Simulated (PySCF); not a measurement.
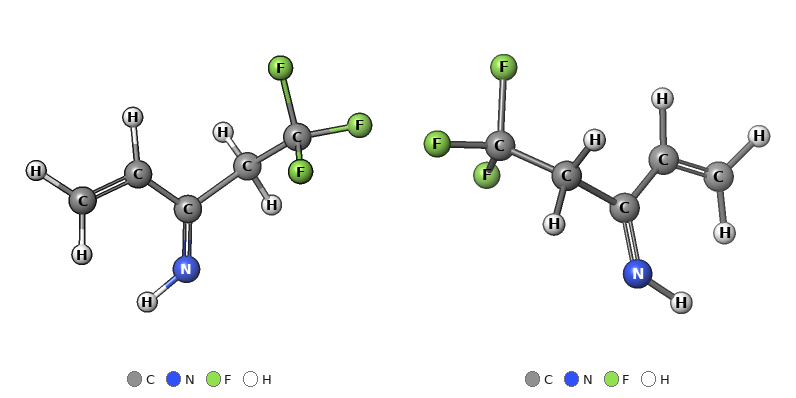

Two views of one molecule.

Geometry: a frame of a GFN2-xTB molecular-dynamics simulation, not a minimum.

**Give the formula.**

C5H6F3N, 15 atoms: 5 carbon, 6 hydrogen, 3 fluorine and 1 nitrogen.

**Describe its rings.**

It has no ring.

**Name some functional groups or characteristic bonds that it holds.**

Among them: alkene, imine, C–F bond.

**Count the bonded pairs by element.**

5 C–H, 4 C–C, 3 C–F, 1 N–H, 1 C–N.

Timing: the PBE0/pcSseg-1 NMR shielding run behind this (15 atoms in its input) took 68 s of wall time on one thread (processor not recorded).
